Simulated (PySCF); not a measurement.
Spin–spin coupling calculation, with input and output: C4H9FNPSi

- system: C4H9FNPSi
- method: CAM-B3LYP/pcSseg-0 indirect spin-spin coupling, non-relativistic, IEF-PCM cyclohexane (PySCF 2.14.0)

The geometry comes from this level: GFN2-xTB. It belongs to a series of runs on one base structure; here: solvent cyclohexane; CAM-B3LYP/pcSseg-0; conv 1e-07.

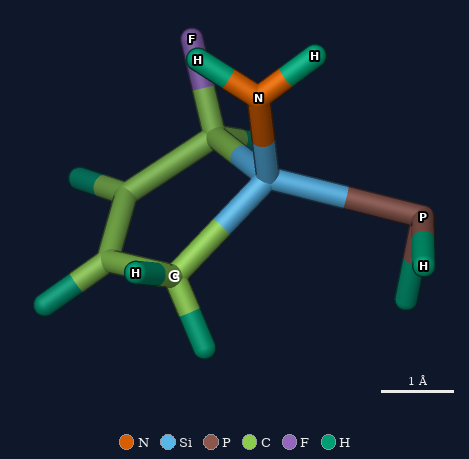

**Figure 1.** The structure (stick view, seen at a tilt).

**Key numbers**

| quantity | value |
| --- | --- |
| outcome | converged |
| total energy | −941.715388 hartree |
| HOMO | −8.27 eV |
| LUMO | 1.39 eV |
| dipole moment | 2.31 D |
| hardware | 1 CPU thread, shared host |
| wall time | 33 s |
| peak memory | 0.91 GiB |

**Notes**

Settings chosen away from the usual ones: solvent cyclohexane; CAM-B3LYP/pcSseg-0; conv 1e-07.

**Input file**
```
{"job": {"kind": "j", "xc": "CAM-B3LYP", "basis": "pcSseg-0", "solvent": "cyclohexane", "scf": {"conv": 1e-07}}, "charge": 0, "multiplicity": 1}
N      0.990922     2.004470    -0.085511
Si     0.633543     0.327045    -0.270472
P      2.361433    -0.604942    -1.367165
C      0.063436    -0.407862     1.406935
C     -1.379669    -0.740045     1.193642
C     -1.922702    -0.584809    -0.002553
C     -1.065672    -0.074588    -1.115982
F     -1.636299     1.072442    -1.670593
H      0.235881     2.625930     0.162966
H      1.581131     2.445042    -0.773529
H      3.232964    -0.438650    -0.308437
H      2.053484    -1.900884    -0.988705
H      0.610485    -1.309387     1.687247
H      0.169654     0.287886     2.239629
H     -1.948405    -1.109887     2.034994
H     -2.962911    -0.786194    -0.209691
H     -1.024273    -0.793537    -1.942684
```

The first line tells a small driver script what to run in PySCF; the rest is the geometry in Å.

Launch command:
```bash
OMP_NUM_THREADS=1 python <driver script> task.json out
```

**The program's output**
```
final grid: 139632 points
cycle   1  E = -941.6393387045  dE =  1.065e+00  |g| = 5.930e-01  |ddm| = 4.433e+00
cycle   2  E = -941.6402675009  dE = -9.288e-04  |g| = 6.713e-01  |ddm| = 1.518e+00
cycle   3  E = -941.7147938864  dE = -7.453e-02  |g| = 4.536e-02  |ddm| = 6.691e-01
cycle   4  E = -941.7152315339  dE = -4.376e-04  |g| = 2.461e-02  |ddm| = 9.709e-02
cycle   5  E = -941.7153818981  dE = -1.504e-04  |g| = 4.477e-03  |ddm| = 3.355e-02
cycle   6  E = -941.7153865476  dE = -4.650e-06  |g| = 2.091e-03  |ddm| = 7.881e-03
cycle   7  E = -941.7153877581  dE = -1.210e-06  |g| = 4.409e-04  |ddm| = 3.309e-03
cycle   8  E = -941.7153878200  dE = -6.188e-08  |g| = 1.519e-04  |ddm| = 1.160e-03
converged SCF energy = -941.7153878200

Indirect spin-spin couplings (Hz)
  i      j    bonds     total        FC       PSO       DSO        SD
  0 N    1 Si   1     19.845    23.008    -3.438     0.053     0.222
  0 N    2 P    2    -14.077   -14.713     0.646     0.006    -0.016
  0 N    3 C    2     -9.834    -9.870     0.051    -0.001    -0.014
  0 N    4 C    3     -0.583    -0.591    -0.008     0.014     0.003
  0 N    5 C    3      0.010    -0.013    -0.004     0.016     0.012
  0 N    6 C    2     -1.122    -1.091     0.093     0.002    -0.126
  0 N    7 F    3     -0.473    -0.188    -0.173    -0.038    -0.074
  0 N    8 H    1    -77.248   -73.942    -2.902    -0.443     0.039
  0 N    9 H    1    -76.893   -73.540    -2.950    -0.439     0.036
  0 N   10 H    3     -0.456    -0.435    -0.002    -0.030     0.011
  0 N   11 H    3     -3.461    -3.627     0.009     0.155     0.001
  0 N   12 H    3     -1.091    -1.173    -0.022     0.118    -0.013
  0 N   13 H    3     -0.991    -0.950     0.016    -0.069     0.012
  0 N   14 H    4     -0.628    -0.686    -0.051     0.103     0.005
  0 N   16 H    3     -0.286    -0.402     0.013     0.136    -0.033
  1 Si   2 P    1    115.478   117.436     8.864    -0.127   -10.694
  1 Si   3 C    1    -92.612   -92.911     1.747    -0.142    -1.306
  1 Si   4 C    2     -6.312    -6.500     0.183    -0.039     0.044
  1 Si   5 C    2    -16.023   -16.247     0.227    -0.040     0.037
  1 Si   6 C    1   -101.181  -100.161     0.877    -0.173    -1.724
  1 Si   7 F    2    -61.821   -64.999     5.793    -0.092    -2.523
  1 Si   8 H    2      1.799     0.756     0.905     0.183    -0.046
  1 Si   9 H    2      1.292     0.113     1.060     0.192    -0.073
  1 Si  10 H    2     12.955    12.795     0.294    -0.117    -0.016
  1 Si  11 H    2      9.617     9.439     0.306    -0.110    -0.019
  1 Si  12 H    2      7.644     7.689     0.213    -0.032    -0.225
  1 Si  13 H    2     11.432    11.464     0.105    -0.019    -0.118
  1 Si  14 H    3    -14.689   -14.885    -0.119     0.245     0.071
  1 Si  15 H    3    -12.301   -12.482    -0.127     0.251     0.056
  1 Si  16 H    2     -1.161    -0.994     0.063    -0.046    -0.184
  2 P    3 C    2    -15.081   -14.627    -0.949    -0.025     0.521
  2 P    4 C    3     -0.913    -0.712    -0.019    -0.065    -0.117
  2 P    5 C    3      6.191     6.326    -0.042    -0.060    -0.034
  2 P    6 C    2     38.161    38.266    -0.136     0.030     0.001
  2 P    7 F    3      2.636     4.435    -1.346    -0.184    -0.269
  2 P    8 H    3     14.348    14.908     0.013    -0.649     0.076
  2 P    9 H    3      2.275     2.427    -0.011     0.170    -0.311
  2 P   10 H    1    216.627   209.382     7.645     0.668    -1.069
  2 P   11 H    1    219.176   211.776     7.804     0.672    -1.076
  2 P   12 H    3     -2.134    -1.087    -0.653     0.082    -0.477
  2 P   13 H    3     -1.190    -0.471    -0.347    -0.354    -0.019
  2 P   14 H    4     -0.888    -0.501    -0.017    -0.376     0.006
  2 P   15 H    4      2.155     2.489     0.069    -0.373    -0.030
  2 P   16 H    3     -0.046    -0.086     0.109     0.219    -0.287
  3 C    4 C    1     80.118    81.046    -1.185     0.257         -
  3 C    5 C    2      0.603     1.027    -0.435     0.012         -
  3 C    6 C    2     24.231    24.541    -0.368     0.058         -
  3 C    7 F    3     -1.078    -0.064    -0.749    -0.170    -0.095
  3 C    8 H    3     -0.604    -0.582    -0.020    -0.002         -
  3 C    9 H    3      4.570     4.890     0.107    -0.426         -
  3 C   10 H    3      0.629     0.570    -0.045     0.104         -
  3 C   11 H    3      1.269     1.156    -0.059     0.171         -
  3 C   12 H    1    134.980   131.914     2.001     1.064         -
  3 C   13 H    1    139.214   136.299     1.857     1.058         -
  3 C   14 H    2      1.136     1.253     0.068    -0.185         -
  3 C   15 H    3      8.625     8.936     0.118    -0.429         -
  3 C   16 H    3     -0.040     0.138     0.024    -0.202         -
  4 C    5 C    1    159.801   169.975   -10.413     0.238         -
  4 C    6 C    2      7.227     7.288    -0.102     0.041         -
  4 C    7 F    3     25.301    26.807    -1.081    -0.189    -0.235
  4 C    9 H    4     -0.304    -0.026     0.087    -0.366         -
  4 C   10 H    4     -0.407    -0.266     0.014    -0.155         -
  4 C   11 H    4     -0.181    -0.188    -0.028     0.035         -
  4 C   12 H    2    -13.913   -13.974     0.051     0.010         -
  4 C   13 H    2    -12.116   -12.085    -0.031     0.001         -
  4 C   14 H    1    179.182   177.864     0.334     0.985         -
  4 C   15 H    2     -4.296    -2.379    -1.530    -0.387         -
  4 C   16 H    3      9.942    10.222    -0.009    -0.271         -
  5 C    6 C    1     93.732    94.839    -1.428     0.321         -
  5 C    7 F    2     40.789    42.673    -2.208     0.131     0.192
  5 C    9 H    4     -0.206     0.054     0.075    -0.334         -
  5 C   11 H    4     -0.174    -0.166    -0.027     0.019         -
  5 C   12 H    3     10.517    10.836    -0.054    -0.265         -
  5 C   13 H    3      9.732    10.056    -0.012    -0.311         -
  5 C   14 H    2     -4.617    -2.723    -1.530    -0.365         -
  5 C   15 H    1    182.859   181.262     0.517     1.079         -
  5 C   16 H    2     -9.778    -9.789    -0.056     0.068         -
  6 C    7 F    1   -249.131  -334.034    55.809     1.131    27.963
  6 C    8 H    3      0.234     0.247    -0.070     0.057         -
  6 C    9 H    3     -0.994    -0.825     0.027    -0.196         -
  6 C   10 H    3      5.944     6.194     0.017    -0.266         -
  6 C   11 H    3     -0.509    -0.618    -0.040     0.149         -
  6 C   12 H    3     -0.570    -0.448     0.003    -0.125         -
  6 C   13 H    3     -0.888    -0.685     0.007    -0.210         -
  6 C   14 H    3     10.144    10.373     0.140    -0.369         -
  6 C   15 H    2     -1.278    -1.164    -0.065    -0.050         -
  6 C   16 H    1    159.620   157.733     0.467     1.420         -
  7 F    8 H    4      0.481    -0.016    -0.559     0.949     0.106
  7 F    9 H    4     -0.297    -0.200     0.027    -0.158     0.033
  7 F   10 H    4      0.898     1.390     0.544    -1.065     0.028
  7 F   11 H    4     -0.275    -0.287     0.710    -0.702     0.003
  7 F   12 H    4      8.884     9.653     0.680    -1.285    -0.164
  7 F   13 H    4      4.990     5.339     0.811    -0.765    -0.396
  7 F   14 H    4     -3.823    -4.207     0.978    -1.158     0.564
  7 F   15 H    3     10.094     7.625     2.214    -0.002     0.257
  7 F   16 H    2     66.668    55.419    14.827    -0.188    -3.390
  8 H    9 H    2     -9.043    -7.548     2.340    -3.836         -
  8 H   10 H    4     -1.202    -0.260     0.393    -1.335         -
  8 H   12 H    4     -0.959    -0.028     0.466    -1.397         -
  8 H   13 H    4      0.389    -0.029    -0.275     0.693         -
  8 H   14 H    5     -0.379    -0.040     0.248    -0.586         -
  8 H   15 H    5     -0.409    -0.036     0.245    -0.619         -
  8 H   16 H    4     -0.996    -0.054     0.434    -1.376         -
  9 H   11 H    4     -1.324    -0.007     0.226    -1.543         -
  9 H   12 H    4     -0.566     0.559     0.470    -1.596         -
  9 H   13 H    4     -0.839     0.091     0.414    -1.344         -
  9 H   14 H    5     -0.644     0.284     0.504    -1.431         -
  9 H   15 H    5     -0.954    -0.072     0.464    -1.345         -
  9 H   16 H    4     -0.685     0.057     0.287    -1.030         -
 10 H   11 H    2    -13.776   -13.547     0.157    -0.386         -
 10 H   12 H    4      0.507    -0.119    -0.292     0.917         -
 10 H   14 H    5     -0.336     0.128     0.285    -0.749         -
 10 H   15 H    5     -0.469     0.289     0.345    -1.103         -
 10 H   16 H    4     -0.964     0.014     0.188    -1.167         -
 11 H   12 H    4      1.049    -0.041    -0.452     1.541         -
 11 H   13 H    4     -0.234     0.176     0.257    -0.668         -
 11 H   15 H    5     -0.324    -0.055     0.250    -0.519         -
 11 H   16 H    4      0.740     0.057    -0.289     0.972         -
 12 H   13 H    2    -16.726   -16.245     1.056    -1.537         -
 12 H   14 H    3      2.777     3.043     0.236    -0.502         -
 12 H   15 H    4     -3.533    -2.612     0.628    -1.549         -
 12 H   16 H    4      1.012     1.429     0.259    -0.675         -
 13 H   14 H    3      3.210     3.366     0.150    -0.305         -
 13 H   15 H    4     -3.053    -2.129     0.639    -1.564         -
 13 H   16 H    4      1.044     2.100     0.634    -1.690         -
 14 H   15 H    3      6.480     7.002    -0.076    -0.446         -
 14 H   16 H    4     -2.707    -1.828     0.645    -1.523         -
 15 H   16 H    3      2.917     3.005     0.219    -0.306         -
```

Hardware: one thread of Intel Xeon Platinum 8488C. The machine was shared with other jobs.
